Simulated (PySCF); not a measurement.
C5H9AlO (SMILES C=C/C=C\[O][AlH][CH3])

| atom | x (Å) | y (Å) | z (Å) |
| --- | --- | --- | --- |
| C | -3.4510 | -0.1024 | -0.4075 |
| C | -2.1405 | -0.0279 | -0.1971 |
| C | -1.5460 | 0.3643 | 1.0573 |
| C | -0.2282 | 0.4395 | 1.2700 |
| O | 0.7077 | 0.1609 | 0.3476 |
| Al | 1.6293 | -0.2418 | -0.9742 |
| C | 3.6163 | -0.1990 | -0.8857 |
| H | -4.1618 | 0.1326 | 0.3683 |
| H | -3.8599 | -0.3993 | -1.3577 |
| H | -1.4428 | -0.2696 | -0.9933 |
| H | -2.2111 | 0.6106 | 1.8712 |
| H | 0.1720 | 0.7399 | 2.2335 |
| H | 0.8299 | -0.6347 | -2.2229 |
| H | 4.0790 | -0.4893 | -1.8314 |
| H | 3.9934 | 0.7983 | -0.6343 |
| H | 4.0061 | -0.8731 | -0.1152 |

Geometry: GFN2-xTB.

These are results of PySCF 2.14.0, CAM-B3LYP/def2-SVPD, SCF density, gas phase, not measurements.

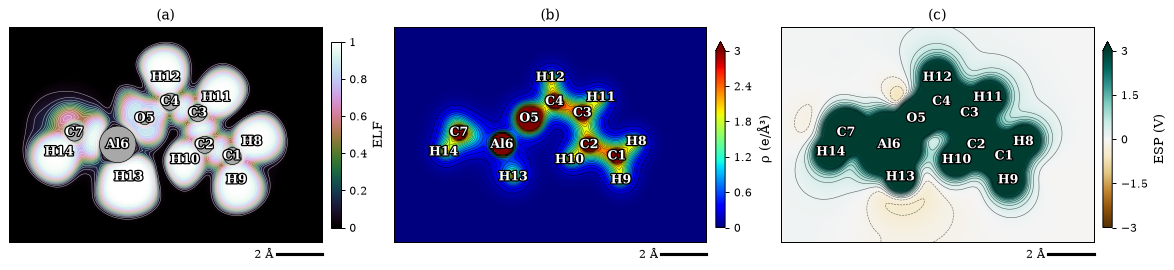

Figure 1. (a) ELF; (b) total electron density; (c) electrostatic potential on the plane of atoms C7, Al6 and H13. Grey discs cover the atomic cores in the ELF map.

### What do the fields say about this system?

The section cuts through C, O, Al and H sites. C–C (1.33 Å): ρ is about 2.3 e/Å³ halfway; the ELF peaks at about 0.95 between the atoms: a short, multiple covalent bond. C–O (1.34 Å): ρ at the midpoint is about 2.4 e/Å³; the ELF peaks at about 0.90 between the atoms: a polar covalent bond. Al–O (1.66 Å): ρ is about 0.83 e/Å³ halfway; the ELF peaks at about 0.85 in the valence shell of O, 0.6 Å from its nucleus, and is about 0.30 at the midpoint. C–Al (1.99 Å): ρ is about 0.7 e/Å³ halfway; the ELF peaks at about 0.95 between the atoms, as expected for a shared but strongly polarised pair. C–H (1.08 Å): ρ is about 2 e/Å³ halfway; the ELF climbs to about 1 towards the hydrogen, as it does in any bond to H (a covalent bond by its length). The ELF also peaks beside O5, away from the bonds: lone-pair regions. In this plane, outside the dense part of the molecule, the potential is most negative (−0.6 V) near O5.

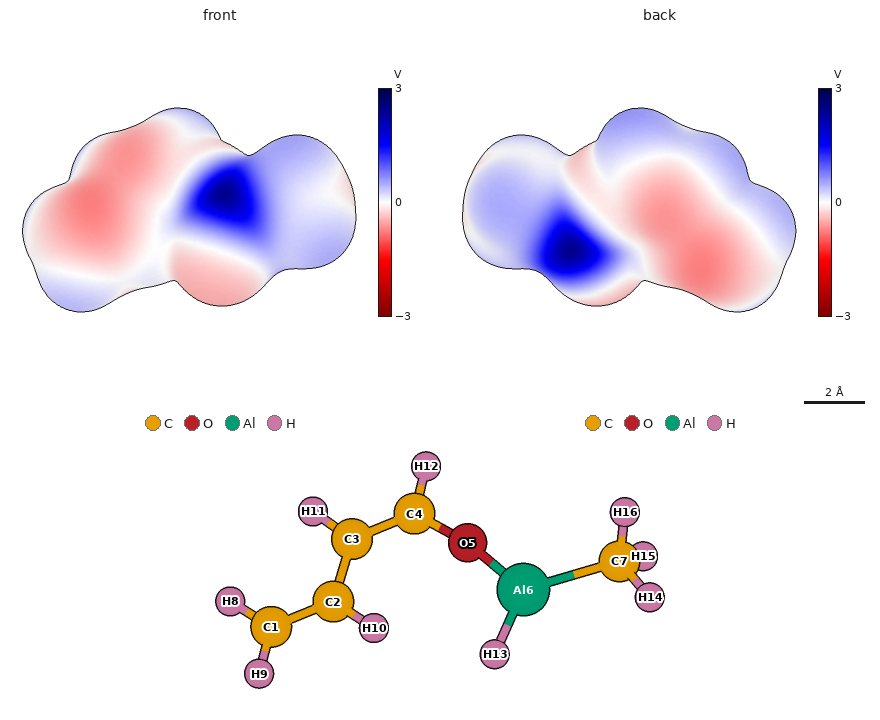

Figure 2. The electrostatic potential painted on the density surface at 0.001 e/bohr³, seen from the front and from behind; red is negative and blue positive. The bare structure is drawn below in the same view.

### Where is the surface potential most negative and most positive?

The most negative region (about −0.7 V, or −16 kcal/mol for a unit charge) lies over the π face of C1 and C2, the most positive (about +2.3 V, or +53 kcal/mol for a unit charge) over Al6.

Cost: the TDDFT CAM-B3LYP/def2-SVPD run behind this (16 atoms in its input) needed 30 s on one thread of AMD EPYC 9R45, with a peak memory of 1 GiB. The host was shared with other jobs, which can slow a run.
